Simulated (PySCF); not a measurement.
## C6H6FNO2: excited-state calculation

C6H6FNO2, computed with TDDFT PW91/def2-SVPD, vertical, gas phase, core orbitals frozen in the response (PySCF 2.14.0).

The geometry comes from this level: GFN2-xTB. It belongs to a series of runs on one base structure; here: PW91/def2-SVPD; 12 states.

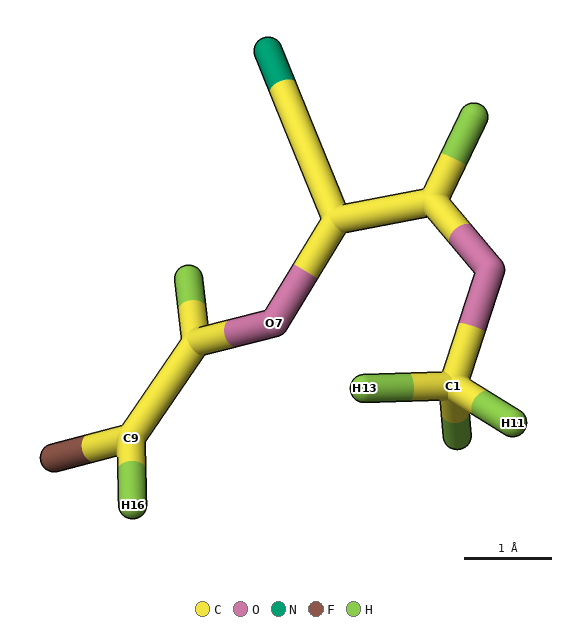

**Figure 1.** The structure as given in the input (stick view, seen at a tilt; atoms are numbered from 1 in the order of the input). Bond lengths as drawn: C–C 1.33 to 1.41 Å, C–F 1.34 Å, C–H 1.08 to 1.09 Å, C–N 1.15 Å and C–O 1.33 to 1.42 Å.

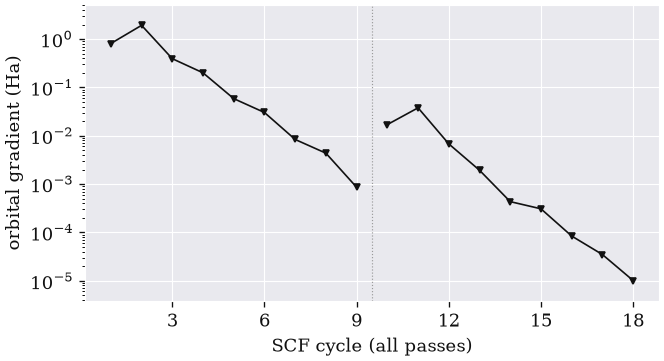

**Figure 2.** Convergence of the self-consistent field: orbital gradient against the SCF cycle. The dotted line marks the change from a coarse to the final integration grid. The first 9 cycles use a coarse grid, the final grid takes over at cycle 10, and the field converges after 18 cycles in all.

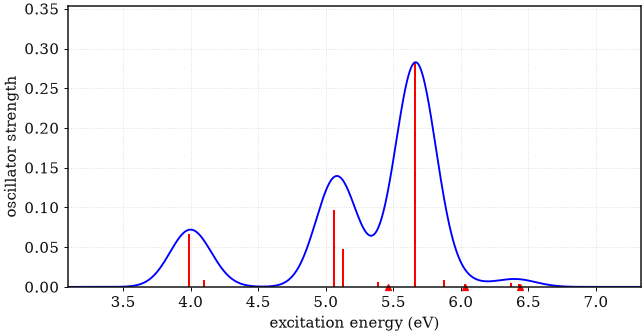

**Figure 3.** Computed excitations as sticks (degenerate states added up, dark ones marked on the axis), with a Gaussian envelope of 0.35 eV full width at half maximum, scaled to the tallest. Of the 12 states the lowest lies at 3.99 eV (f = 0.066); the strongest line is at 5.66 eV, or 219 nm (f = 0.283).

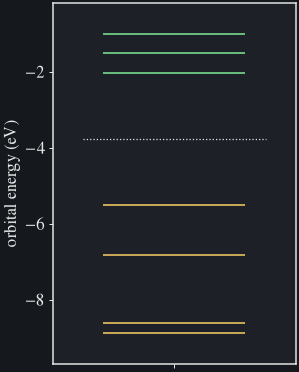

**Figure 4.** Orbital energies near the frontier; the dotted line parts filled from empty levels, and levels within 0.02 eV of each other stand side by side. Highest filled −5.51 eV, lowest empty −2.04 eV, 3.47 eV apart.

The input that produced these results follows, with the program's output.

The input
```
{"job": {"kind": "uv", "xc": "PW91", "basis": "def2-SVPD", "nstates": 12, "ntriplets": 5, "tda": false}, "charge": 0, "multiplicity": 1}
C      2.353641    -0.598786     0.309851
O      2.382235     0.794503     0.059341
C      1.235197     1.464247    -0.066205
C     -0.051386     1.066664     0.042697
C     -1.041012     2.057176    -0.157651
N     -1.842571     2.861660    -0.323569
O     -0.424837    -0.227656     0.362401
C     -1.713209    -0.598060     0.147388
C     -2.124006    -1.810607     0.490928
F     -3.394971    -2.181361     0.266561
H      3.395848    -0.905859     0.375477
H      1.864441    -1.135939    -0.505230
H      1.842417    -0.822695     1.247631
H      1.421047     2.507518    -0.285699
H     -2.383187     0.119153    -0.309687
H     -1.527248    -2.581014     0.951508
```

The first line tells a small driver script what to run in PySCF; the rest is the geometry in Å.

Command:
```bash
OMP_NUM_THREADS=1 python <driver script> task.json out
```

Log
```
coarse grid: 14560 points
cycle   1  E = -536.3904502933  dE =  1.451e+00  |g| = 8.127e-01  |ddm| = 8.161e+00
cycle   2  E = -535.7644096196  dE =  6.260e-01  |g| = 1.932e+00  |ddm| = 4.307e+00
cycle   3  E = -536.4851349469  dE = -7.207e-01  |g| = 3.942e-01  |ddm| = 3.336e+00
cycle   4  E = -536.5129118207  dE = -2.778e-02  |g| = 2.009e-01  |ddm| = 6.619e-01
cycle   5  E = -536.5209296651  dE = -8.018e-03  |g| = 5.875e-02  |ddm| = 3.655e-01
cycle   6  E = -536.5215128033  dE = -5.831e-04  |g| = 3.032e-02  |ddm| = 1.194e-01
cycle   7  E = -536.5217030249  dE = -1.902e-04  |g| = 8.384e-03  |ddm| = 4.701e-02
cycle   8  E = -536.5217170311  dE = -1.401e-05  |g| = 4.363e-03  |ddm| = 1.642e-02
cycle   9  E = -536.5217218045  dE = -4.773e-06  |g| = 8.601e-04  |ddm| = 7.190e-03
final grid: 144496 points
cycle  10  E = -536.6404363508  dE = -4.154e-05  |g| = 1.705e-02  |ddm| = 2.500e-01
cycle  11  E = -536.6402107263  dE =  2.256e-04  |g| = 3.790e-02  |ddm| = 6.691e-02
cycle  12  E = -536.6404821832  dE = -2.715e-04  |g| = 6.797e-03  |ddm| = 5.168e-02
cycle  13  E = -536.6404936845  dE = -1.150e-05  |g| = 1.935e-03  |ddm| = 1.180e-02
cycle  14  E = -536.6404945069  dE = -8.224e-07  |g| = 4.333e-04  |ddm| = 3.130e-03
cycle  15  E = -536.6404945282  dE = -2.131e-08  |g| = 3.078e-04  |ddm| = 8.839e-04
cycle  16  E = -536.6404945487  dE = -2.052e-08  |g| = 8.413e-05  |ddm| = 4.653e-04
cycle  17  E = -536.6404945501  dE = -1.389e-09  |g| = 3.483e-05  |ddm| = 1.695e-04
cycle  18  E = -536.6404945504  dE = -2.474e-10  |g| = 1.009e-05  |ddm| = 5.599e-05
converged SCF energy = -536.6404945504

Static polarisability (au): isotropic 94.799, principal 57.067 107.354 119.976

Singlet excitations
state   eV       nm        f      main configurations
  1   3.9880    310.9   0.06648   H->L 0.76, H-1->L 0.13, H->L+1 0.09
  2   4.1002    302.4   0.00881   H->L+1 0.90
  3   5.0582    245.1   0.09649   H->L+2 0.61, H->L+3 0.24, H-1->L+2 0.13
  4   5.1249    241.9   0.04774   H->L+3 0.76, H->L+2 0.18
  5   5.3862    230.2   0.00617   H-1->L+1 0.93
  6   5.4615    227.0   0.00060   H->L+4 0.99
  7   5.6635    218.9   0.28267   H-1->L 0.74, H->L 0.13
  8   5.8744    211.1   0.00874   H->L+5 0.97
  9   6.0335    205.5   0.00336   H->L+6 0.98
 10   6.3694    194.7   0.00463   H->L+7 0.94
 11   6.4272    192.9   0.00420   H-1->L+3 0.52, H->L+8 0.41
 12   6.4362    192.6   0.00133   H->L+8 0.52, H-1->L+3 0.46

Triplet excitations (Tamm-Dancoff, eV): 3.0865 3.8696 3.9556 4.5340 5.0630
```

Key numbers

| quantity | value |
| --- | --- |
| outcome | converged |
| total energy | −536.640495 hartree |
| HOMO | −5.51 eV |
| LUMO | −2.04 eV |
| dipole moment | 4.58 D |
| mean polarisability | 94.80 a.u. |
| lowest singlet excitation | 3.99 eV |
| hardware | 1 CPU thread, shared host |
| wall time | 2.5 min |
| peak memory | 0.88 GiB |

Remarks

Settings chosen away from the usual ones: PW91/def2-SVPD; 12 states.

Hardware: one thread of Intel Xeon at 2.7 GHz. The machine was shared with other jobs.
